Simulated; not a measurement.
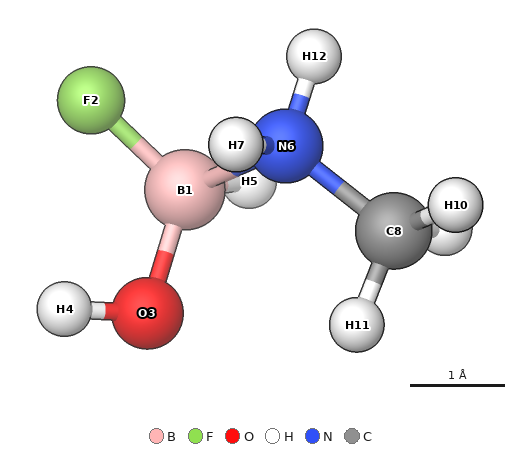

**Figure 1.** The starting structure (ball-and-stick view, seen at a tilt; atoms are numbered from 1 in the order of the input).

# Run report: CH$_{7}$BFNO, nudged elastic band

System: CH$_{7}$BFNO.
Method: RKS r2SCAN-D4/6-31G*.

One setting was made poor on purpose. It belongs to a series of runs on one base structure; here: band between the two ends. Figures and captions count atoms from 1; the log counts them from 0 in places.

**What the program printed**
```
Engine: dft, aarch64-unknown-linux-gnu
Functional definition: r2SCAN
  parameter k0 = 0.174
  parameter k1 = 0.065
  parameter a1 = 4.9479
  exchange = r2scan_x(k0 = k0, k1 = k1, a1 = a1)
  correlation = r2scan_c
1071 factors; their error is unknown
mean field evaluation 1: about -8071.9777 eV, gradient 6.6e1 eV
mean field evaluation 2: about -8062.7899 eV, gradient 9.5e1 eV
mean field evaluation 4: about -8079.8520 eV, gradient 4.2e0 eV
mean field evaluation 8: about -8079.8219 eV, gradient 3.4e-1 eV
mean field evaluation 16: about -8079.8221 eV, gradient 1.2e-5 eV
mean field -8079.82207713 eV, -296.9279846344 hartree, gradient 1.2e-5 eV, S^2 0.000000; 0 other end points of the search recorded, 0 dependent functions left out
the calculation of the forces begins
reference -8079.82208340 eV, -296.9279848648 hartree; 21, 21 occupied and 68, 68 virtual orbitals, 1071 factors
1071 factors; their error is unknown
mean field evaluation 32: about -8078.8388 eV, gradient 2.6e-3 eV
mean field -8078.83875166 eV, -296.8918480900 hartree, gradient 9.7e-6 eV, S^2 0.000000; 0 other end points of the search recorded, 0 dependent functions left out
[... from here on the field's lines of each further geometry are left out, up to the last ...]
NEB iter   1: max|band force component| = 2.603e1 eV/Å  barrier→ = 6.4400 eV  barrier← = 5.4551 eV  Δτ_max = 0.2000 Å  (250 SCF iters)
NEB iter   2: max|band force component| = 4.159e0 eV/Å  barrier→ = 1.9951 eV  barrier← = 1.0101 eV  Δτ_max = 0.1879 Å  (233 SCF iters)
NEB iter   3: max|band force component| = 1.893e0 eV/Å  barrier→ = 1.4415 eV  barrier← = 0.4566 eV  Δτ_max = 0.1621 Å  (216 SCF iters)
NEB iter   4: max|band force component| = 1.356e0 eV/Å  barrier→ = 1.3333 eV  barrier← = 0.3484 eV  Δτ_max = 0.1194 Å  (210 SCF iters)
NEB iter   5: max|band force component| = 5.041e-1 eV/Å  barrier→ = 1.2883 eV  barrier← = 0.3034 eV  Δτ_max = 0.1120 Å  (197 SCF iters)
NEB iter   6: max|band force component| = 4.402e-1 eV/Å  barrier→ = 1.2702 eV  barrier← = 0.2853 eV  CI = image 5  Δτ_max = 0.2000 Å  (203 SCF iters)
NEB iter   7: max|band force component| = 1.433e0 eV/Å  barrier→ = 1.3627 eV  barrier← = 0.3778 eV  CI = image 5  Δτ_max = 0.1011 Å  (210 SCF iters)
NEB iter   8: max|band force component| = 9.508e-1 eV/Å  barrier→ = 1.3827 eV  barrier← = 0.3978 eV  CI = image 5  Δτ_max = 0.1009 Å  (206 SCF iters)
NEB iter   9: max|band force component| = 2.444e-1 eV/Å  barrier→ = 1.3616 eV  barrier← = 0.3767 eV  CI = image 5  Δτ_max = 0.1987 Å  (202 SCF iters)
NEB iter  10: max|band force component| = 2.884e-1 eV/Å  barrier→ = 1.3539 eV  barrier← = 0.3690 eV  CI = image 5  Δτ_max = 0.0995 Å  (204 SCF iters)
NEB iter  11: max|band force component| = 1.585e-1 eV/Å  barrier→ = 1.3524 eV  barrier← = 0.3675 eV  CI = image 5  Δτ_max = 0.1009 Å  (204 SCF iters)
NEB iter  12: max|band force component| = 2.954e-1 eV/Å  barrier→ = 1.3502 eV  barrier← = 0.3653 eV  CI = image 5  Δτ_max = 0.0500 Å  (202 SCF iters)
NEB iter  13: max|band force component| = 9.484e-2 eV/Å  barrier→ = 1.3488 eV  barrier← = 0.3639 eV  CI = image 5  Δτ_max = 0.1003 Å  (206 SCF iters)
NEB iter  14: max|band force component| = 6.588e-2 eV/Å  barrier→ = 1.3486 eV  barrier← = 0.3637 eV  CI = image 5  Δτ_max = 0.1001 Å  (208 SCF iters)
NEB iter  15: max|band force component| = 7.776e-2 eV/Å  barrier→ = 1.3485 eV  barrier← = 0.3636 eV  CI = image 5  Δτ_max = 0.0500 Å  (209 SCF iters)
NEB iter  16: max|band force component| = 5.265e-2 eV/Å  barrier→ = 1.3485 eV  barrier← = 0.3636 eV  CI = image 5  Δτ_max = 0.0500 Å  (212 SCF iters)
the calculation of the forces begins
reference -8078.83030109 eV, -296.8915375374 hartree; 21, 21 occupied and 68, 68 virtual orbitals, 1071 factors
1071 factors; their error is unknown
mean field evaluation 1088: about -8078.5423 eV, gradient 5.7e-2 eV
mean field -8078.47446814 eV, -296.8784609175 hartree, gradient 1.8e-5 eV, S^2 0.000000; 1 other end points of the search recorded, 0 dependent functions left out
the calculation of the forces begins
reference -8078.47447438 eV, -296.8784611468 hartree; 21, 21 occupied and 68, 68 virtual orbitals, 1071 factors
NEB iter  17: max|band force component| = 4.573e-2 eV/Å  barrier→ = 1.3485 eV  barrier← = 0.3636 eV  CI = image 5  Δτ_max = 0.0000 Å  (396 SCF iters)
```

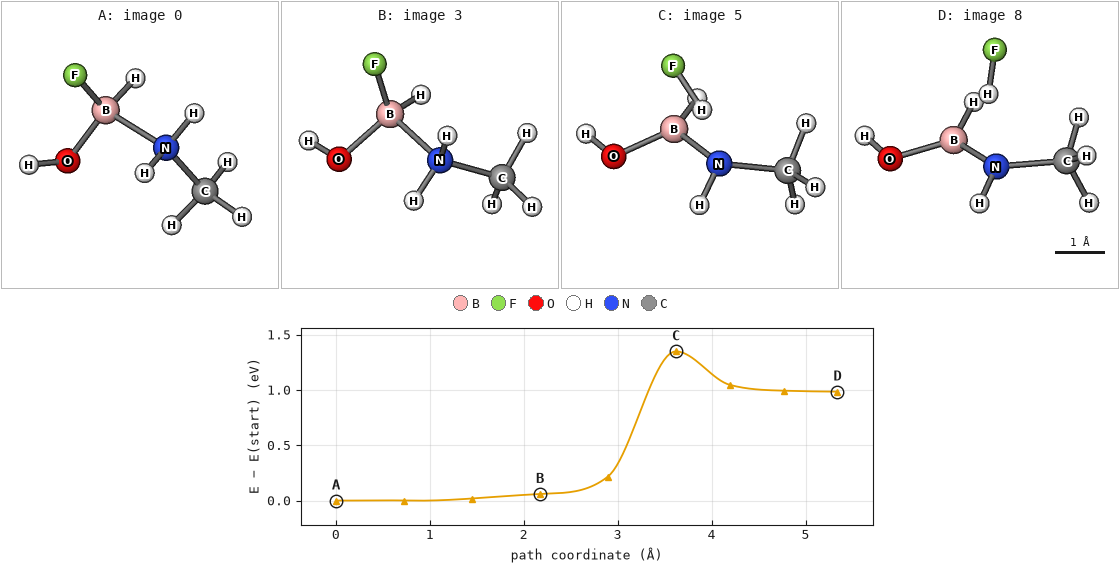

**Figure 2.** Images of the last band (counted from 0; ball-and-stick, seen at a tilt) above the energy along the path; the line is a cubic interpolation that uses the forces. The highest image is number 5, 1.348 eV above the start and 0.364 eV above the end (the climbing image); the end lies 0.985 eV above the start. The path is 5.34 Å long. The band converged in 17 iterations.

```
Total energy: -8078.52114229 eV, -296.8801761610 hartree
Atom 0 at     0.249667     0.372283    -0.141996 Å, force     0.002129     0.000962    -0.001140 eV/Å
Atom 1 at    -0.899384    -0.062169     1.315873 Å, force    -0.000684     0.001168     0.000462 eV/Å
Atom 2 at     1.429353    -0.306822     0.048858 Å, force    -0.001744     0.000747    -0.000287 eV/Å
Atom 3 at     1.405680    -1.171514    -0.380461 Å, force     0.001749    -0.001122     0.000390 eV/Å
Atom 4 at    -0.489116     0.183142    -1.067549 Å, force    -0.001518     0.000714     0.000884 eV/Å
Atom 5 at     0.246513     1.740129     0.515955 Å, force    -0.000408     0.000879    -0.003079 eV/Å
Atom 6 at     1.163827     1.985724     0.885395 Å, force    -0.001163    -0.000385     0.001799 eV/Å
Atom 7 at    -0.418370     2.861933    -0.152652 Å, force     0.000517    -0.001444     0.000508 eV/Å
Atom 8 at    -1.421868     2.544339    -0.450284 Å, force    -0.000469     0.000022    -0.000143 eV/Å
Atom 9 at    -0.512455     3.713486     0.529782 Å, force     0.000254     0.000890     0.000426 eV/Å
Atom 10 at     0.122700     3.184650    -1.051826 Å, force     0.000445     0.000163    -0.000969 eV/Å
Atom 11 at    -0.505746     0.985517     1.331004 Å, force     0.000893    -0.002593     0.001147 eV/Å
Dipole moment:     0.192363     0.413496    -0.226123 e Å
this run last wrote the band of iteration 17 to [file]
```

**The last band as extended XYZ (Å, eV, eV/Å)**
```
12
Properties=species:S:1:pos:R:3:forces:R:3 image=0 energy=-8079.86961
B    -0.0052    0.1116   -0.0413    0.0010  -0.0278  -0.0149
F     0.1496   -0.7818    1.0222    0.0019   0.0220  -0.0121
O     1.1490    0.2585   -0.8592   -0.0071  -0.0048   0.0289
H     1.8763   -0.2186   -0.4342   -0.0087   0.0121  -0.0066
H    -1.0584    0.0327   -0.6486   -0.0068  -0.0004  -0.0028
N    -0.1690    1.6002    0.7896    0.0134  -0.0033   0.0120
H     0.6575    1.7013    1.3835   -0.0016   0.0132  -0.0036
C    -0.2915    2.7504   -0.1294    0.0009   0.0009   0.0153
H    -1.1925    2.6063   -0.7307    0.0018  -0.0022  -0.0058
H    -0.3462    3.7037    0.4069   -0.0014  -0.0050   0.0022
H     0.5767    2.7274   -0.7911    0.0028  -0.0041  -0.0040
H    -0.9755    1.5390    1.4144    0.0037  -0.0004  -0.0086
12
Properties=species:S:1:pos:R:3:forces:R:3 image=1 energy=-8079.86970
B     0.0406    0.1572    0.0534    0.0214  -0.0254  -0.0120
F    -0.0128   -0.7433    1.1243   -0.0090   0.0067   0.0204
O     1.3443    0.3256   -0.5216   -0.0066  -0.0015   0.0271
H     1.6710   -0.5343   -0.8169   -0.0186   0.0218  -0.0458
H    -0.9153    0.0426   -0.7058    0.0089   0.0030   0.0016
N    -0.1496    1.6327    0.7885    0.0072   0.0060   0.0009
H     0.7049    1.7493    1.3393   -0.0055   0.0116   0.0185
C    -0.3166    2.7638   -0.1488    0.0028  -0.0103  -0.0015
H    -1.2200    2.5855   -0.7364    0.0034  -0.0049  -0.0023
H    -0.3921    3.7197    0.3798    0.0021   0.0006  -0.0041
H     0.5462    2.7618   -0.8173    0.0052  -0.0084   0.0006
H    -0.9298    1.5701    1.4438   -0.0112   0.0010  -0.0035
12
Properties=species:S:1:pos:R:3:forces:R:3 image=2 energy=-8079.85119
B     0.0459    0.1561    0.0598    0.0010   0.0023   0.0089
F    -0.3673   -0.6998    1.0886    0.0195  -0.0086   0.0111
O     1.4473    0.1264   -0.2410   -0.0101   0.0097  -0.0174
H     1.6400   -0.6286   -0.8109    0.0013   0.0199  -0.0189
H    -0.7293    0.1633   -0.8883   -0.0152  -0.0099   0.0157
N    -0.0616    1.6611    0.7717   -0.0075  -0.0048   0.0070
H     0.8576    1.7965    1.2014   -0.0148  -0.0050   0.0155
C    -0.3719    2.7711   -0.1512    0.0085   0.0014  -0.0040
H    -1.3605    2.5933   -0.5793    0.0094   0.0027  -0.0117
H    -0.3511    3.7399    0.3592    0.0094   0.0003  -0.0062
H     0.3680    2.7517   -0.9543    0.0163  -0.0114   0.0046
H    -0.7463    1.5997    1.5263   -0.0179   0.0035  -0.0047
12
Properties=species:S:1:pos:R:3:forces:R:3 image=3 energy=-8079.81040
B     0.0401    0.1693    0.0180   -0.0047  -0.0013   0.0034
F    -0.6397   -0.5985    0.9748    0.0085  -0.0173  -0.0001
O     1.4485   -0.0770   -0.0761    0.0012   0.0097  -0.0072
H     1.6003   -0.8902   -0.5741    0.0050   0.0169  -0.0106
H    -0.5848    0.2651   -1.0303   -0.0088   0.0024   0.0062
N     0.0501    1.6948    0.7131   -0.0084  -0.0030   0.0076
H     1.0199    1.8415    1.0040   -0.0078  -0.0072   0.0088
C    -0.4232    2.8071   -0.1348    0.0035  -0.0028  -0.0022
H    -1.4406    2.5812   -0.4604    0.0013   0.0050  -0.0015
H    -0.4035    3.7602    0.4045    0.0127   0.0034  -0.0103
H     0.2189    2.8638   -1.0163    0.0077  -0.0187  -0.0025
H    -0.5151    1.6134    1.5597   -0.0103   0.0128   0.0086
12
Properties=species:S:1:pos:R:3:forces:R:3 image=4 energy=-8079.65302
B     0.0787    0.1980   -0.0223   -0.2298  -0.2210   0.1628
F    -0.7926   -0.3242    1.0020    0.1243  -0.3080  -0.3789
O     1.4178   -0.2790    0.0343   -0.0223   0.0251   0.0065
H     1.4607   -1.1389   -0.4034    0.0464   0.0190   0.0013
H    -0.4800    0.2298   -1.1046    0.0008   0.0474  -0.0312
N     0.1825    1.7279    0.5957   -0.0783  -0.0168   0.0932
H     1.1443    1.9350    0.8732   -0.0190  -0.0660  -0.0245
C    -0.4488    2.8549   -0.1156   -0.0288  -0.0045   0.0249
H    -1.4427    2.5384   -0.4379   -0.0159  -0.0027   0.0006
H    -0.5318    3.7301    0.5369   -0.0032   0.0312  -0.0223
H     0.1383    3.1141   -1.0010    0.0365  -0.1073   0.0393
H    -0.3556    1.4447    1.4247    0.1894   0.6036   0.1283
12
Properties=species:S:1:pos:R:3:forces:R:3 image=5 energy=-8078.52114
B     0.2497    0.3723   -0.1420    0.0021   0.0010  -0.0011
F    -0.8994   -0.0622    1.3159   -0.0007   0.0012   0.0005
O     1.4294   -0.3068    0.0489   -0.0017   0.0007  -0.0003
H     1.4057   -1.1715   -0.3805    0.0017  -0.0011   0.0004
H    -0.4891    0.1831   -1.0675   -0.0015   0.0007   0.0009
N     0.2465    1.7401    0.5160   -0.0004   0.0009  -0.0031
H     1.1638    1.9857    0.8854   -0.0012  -0.0004   0.0018
C    -0.4184    2.8619   -0.1527    0.0005  -0.0014   0.0005
H    -1.4219    2.5443   -0.4503   -0.0005   0.0000  -0.0001
H    -0.5125    3.7135    0.5298    0.0003   0.0009   0.0004
H     0.1227    3.1846   -1.0518    0.0004   0.0002  -0.0010
H    -0.5057    0.9855    1.3310    0.0009  -0.0026   0.0011
12
Properties=species:S:1:pos:R:3:forces:R:3 image=6 energy=-8078.82339
B     0.4070    0.4609   -0.2807    0.0820   0.0471  -0.0833
F    -1.1272    0.0232    1.6434   -0.1162   0.0301   0.1610
O     1.4642   -0.3356    0.0512    0.0249  -0.0118  -0.0127
H     1.3775   -1.2156   -0.3360   -0.0111  -0.0156  -0.0001
H    -0.4312    0.1656   -1.0859    0.0314   0.0003  -0.0179
N     0.3518    1.7476    0.3603    0.0544   0.0010  -0.0769
H     1.1942    2.0203    0.8598    0.0151   0.0141  -0.0088
C    -0.3996    2.8657   -0.2044    0.0060   0.0066  -0.0161
H    -1.3975    2.5183   -0.4894    0.0104  -0.0117  -0.0083
H    -0.5161    3.6675    0.5331   -0.0065  -0.0294   0.0215
H     0.0889    3.2817   -1.0963   -0.0243   0.0599  -0.0058
H    -0.6411    0.8311    1.4269   -0.0660  -0.0906   0.0473
12
Properties=species:S:1:pos:R:3:forces:R:3 image=7 energy=-8078.87634
B     0.4744    0.4317   -0.3279    0.0013  -0.0017  -0.0019
F    -1.3276    0.3423    1.7928   -0.0089   0.0129   0.0063
O     1.4979   -0.3928    0.0472    0.0040  -0.0013  -0.0012
H     1.3917   -1.2755   -0.3291   -0.0002  -0.0030  -0.0030
H    -0.3813    0.1134   -1.1064    0.0026  -0.0014  -0.0023
N     0.4356    1.7273    0.2686    0.0062  -0.0027  -0.0041
H     1.2581    2.0182    0.7901    0.0031   0.0008  -0.0033
C    -0.4041    2.8217   -0.2066   -0.0016  -0.0022   0.0017
H    -1.3309    2.4039   -0.6100    0.0021  -0.0051  -0.0033
H    -0.6653    3.4973    0.6162   -0.0066  -0.0078   0.0057
H     0.0843    3.4090   -0.9967   -0.0010   0.0061   0.0053
H    -0.6620    0.9340    1.4441   -0.0009   0.0054   0.0001
12
Properties=species:S:1:pos:R:3:forces:R:3 image=8 energy=-8078.88469
B     0.5239    0.3815   -0.3295    0.0096  -0.0056  -0.0112
F    -1.5353    0.7830    1.7747    0.0129   0.0053  -0.0047
O     1.5654   -0.4313    0.0277   -0.0034   0.0043   0.0040
H     1.4672   -1.3123   -0.3546   -0.0011  -0.0026  -0.0013
H    -0.3554    0.0350   -1.0694   -0.0011   0.0014   0.0042
N     0.4847    1.6835    0.2441   -0.0101   0.0056   0.0009
H     1.3075    1.9973    0.7514    0.0035   0.0003   0.0000
C    -0.4127    2.7507   -0.1902    0.0047   0.0001   0.0024
H    -1.2982    2.2977   -0.6429   -0.0007  -0.0019   0.0004
H    -0.7433    3.3528    0.6641   -0.0017  -0.0017   0.0001
H     0.0613    3.4126   -0.9271    0.0011  -0.0007  -0.0003
H    -0.6941    1.0801    1.4337   -0.0137  -0.0046   0.0055
```

This output came from the following input.

**The input**
```yaml
crystal:
  periodic: [false, false, false]
  atoms:
    - { symbol: B, position_ang: [-0.005228, 0.111591, -0.04128] }
    - { symbol: F, position_ang: [0.149556, -0.781806, 1.022208] }
    - { symbol: O, position_ang: [1.149012, 0.258473, -0.859181] }
    - { symbol: H, position_ang: [1.87628, -0.218609, -0.434172] }
    - { symbol: H, position_ang: [-1.058427, 0.032714, -0.64857] }
    - { symbol: "N", position_ang: [-0.169011, 1.600203, 0.789564] }
    - { symbol: H, position_ang: [0.65753, 1.701317, 1.383505] }
    - { symbol: C, position_ang: [-0.291451, 2.750354, -0.12942] }
    - { symbol: H, position_ang: [-1.192475, 2.606344, -0.730742] }
    - { symbol: H, position_ang: [-0.346228, 3.703709, 0.406909] }
    - { symbol: H, position_ang: [0.576698, 2.727386, -0.79112] }
    - { symbol: H, position_ang: [-0.975455, 1.539023, 1.414398] }
basis:
  gaussian: { orbitals: "6-31G*" }
hamiltonian:
  xc: r2scan
  dispersion: d4
neb:
  order_check: false
  images: 7
  f_tol: 0.05
  max_iterations: 60
  initial_path: linear
  final_atoms:
    - { symbol: B, position_ang: [0.55189964, 0.47187387, -0.46249061] }
    - { symbol: F, position_ang: [-1.41520418, 0.49832118, 1.76439216] }
    - { symbol: O, position_ang: [1.65343346, -0.31264822, -0.25227989] }
    - { symbol: H, position_ang: [1.58403348, -1.14701321, -0.73288743] }
    - { symbol: H, position_ang: [-0.34403321, 0.1620668, -1.19869379] }
    - { symbol: "N", position_ang: [0.47097284, 1.69278776, 0.26458479] }
    - { symbol: H, position_ang: [1.30037403, 1.99411585, 0.76866045] }
    - { symbol: C, position_ang: [-0.5047259, 2.74731546, 0.00212527] }
    - { symbol: H, position_ang: [-1.38620086, 2.29781502, -0.46184719] }
    - { symbol: H, position_ang: [-0.82338574, 3.22381395, 0.93644287] }
    - { symbol: H, position_ang: [-0.10623186, 3.51854814, -0.67032441] }
    - { symbol: H, position_ang: [-0.61013071, 0.88370239, 1.42441678] }
```

Command:
```bash
dft run input.yaml --threads 2 --pin off --max-ram 3072MiB --backend cpu --events-out ev --progress --plain --runs-dir out
```

**Key numbers**

```json
{"quantity": "outcome", "value": "converged"}
{"quantity": "highest image above the start", "value": "1.349 eV"}
{"quantity": "highest image above the end", "value": "0.364 eV"}
{"quantity": "hardware", "value": "2 threads of Arm Neoverse V2, 24 GiB of memory available, shared host"}
{"quantity": "wall time", "value": "5.5 min (CPU time 11 min)"}
{"quantity": "peak memory", "value": "0.14 GiB"}
```

**Notes**

A deliberately poor setting: straight start. Whether the highest image is a saddle point, and of what order, was not checked.
